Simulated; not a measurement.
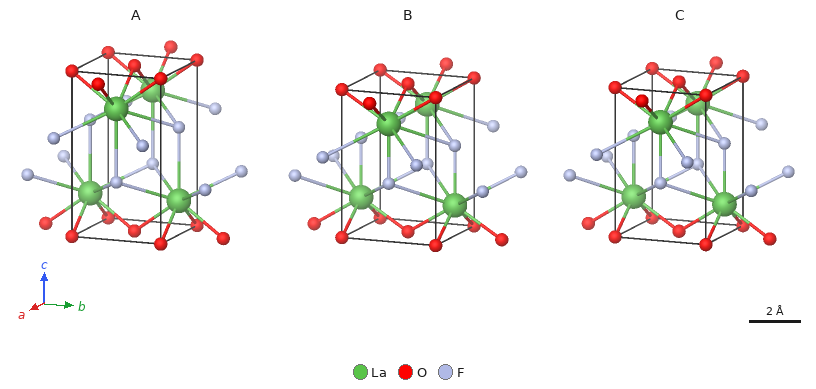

3 geometries from one relaxation of a crystal of LaOF (built on the PbFCl type) (coarse preliminary run), in shuffled order. Style: ball-and-stick. Shown: the cell of the calculation, slightly off an axis.

Level of theory: DFT PBE, scalar-relativistic, plane waves, PAW. (plane-wave cutoff 420 eV; k-point mesh 6 × 6 × 4; occupations gaussian; smearing width 0.05 eV; no spin polarisation; cell and atoms relaxed; force threshold 0.03 eV/Å; at most 60 steps)

Question: Order the frames from highest to lowest energy.

Answer: A, C, B. They are steps 0, 2, 11, at +92.6 meV per atom, +17.5 meV per atom relative to the last. After 9 accepted moves (11 points after the start) the energy has fallen by 92.6 meV per atom. The largest force component goes from 0.87 to 0.0061 eV/Å. The pressure goes from −2.15 to 0.09 GPa. At 2 points the geometry stayed and the basis and grid were re-selected for the new cell (energy shift of 4.4 meV per atom at most each time). The largest moves relative to the cell, 0.25 Å, are those of F atoms. La and O stay in place. The volume changes by −0.1 %, with a = b 3.819 → 4.036 Å (+5.7 %), c 6.734 → 6.025 Å (−10.5 %). Among the contacts that change: F–La 2.989 → 2.428 Å, F–La 2.871 → 3.067 Å, La–O 2.360 → 2.367 Å. Bond angles that change, for instance: La–O–La 108.1° → 117.0°, La–O–La 110.2° → 105.8°, La–F–La 140.4° → 137.0°. The space group stays P4/nmm (No. 129). The run took 25 s on 4 threads of AMD EPYC 7R43 64-Core Processor (Zen 3), on a shared host, peak memory 0.52 GiB.
